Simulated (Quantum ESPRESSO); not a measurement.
# Ga₈As₇P: an alloy's bands

An alloy of GaP and GaAs with 87.5 % of GaAs (Ga₈As₇P, 16 atoms in one periodic arrangement; its atoms are relaxed, its cell lies between those of the end members). It has the zinc-blende structure. The map gives the weight that the alloy's states hold at each wave vector k of the two-atom cell. For this picture levels are drawn 120 meV wide (full width at half height); bright means much weight. Taken from an LDA calculation by Quantum ESPRESSO (a plane-wave cutoff of 544 eV and 4 × 4 × 4 k-points). Zero is the highest filled state on the path.

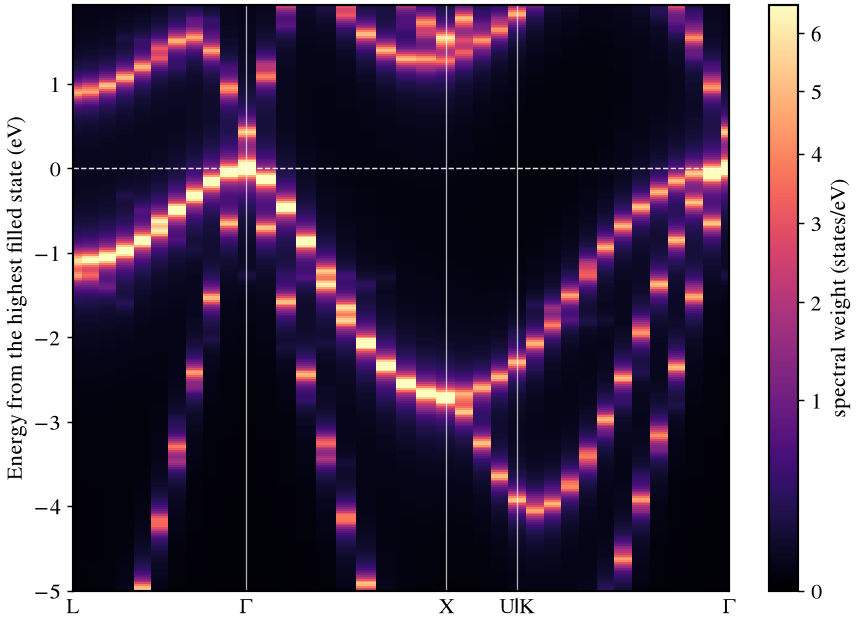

Listed are the band edges at the labelled points, among levels that hold over a fifth of a state. Levels within 0.08 eV are counted together, so the share can exceed one. Of the labelled points, Γ has the lowest empty level, at 0.43 eV.

```
point  highest filled level (eV)  small-cell states held  lowest empty level (eV)  small-cell states held 
    L                      −1.05                    1.25                     0.89                     0.99
    Γ                       0.00                    2.96                     0.43                     0.99
    X                      −2.68                    1.99                     1.27                     0.67
    U                      −2.30                    0.96                     1.83                     0.92
    K                      −2.30                    0.96                     1.83                     0.92
```

Semilocal gaps are too small as a rule, and one small cell can't show the smooth broadening of a true random alloy. Spin–orbit coupling is left out.

Wall times in the study that this comes from, which may hold more runs than are used here (Quantum ESPRESSO's pw.x, LDA, Ga8As7P, 16 atoms, cutoff 544.2 eV), all on 8 MPI ranks of Arm Neoverse V2, shared host:

| run | k-mesh | wall time |
| --- | --- | --- |
| SCF | 4×4×4 | 49 s |
| bands at fixed density | – | 4.4 min |

Each time is that of one step. Some steps read the files of earlier runs, which need not all be listed here.

[This study's Quantum ESPRESSO runs used version 7.5.]
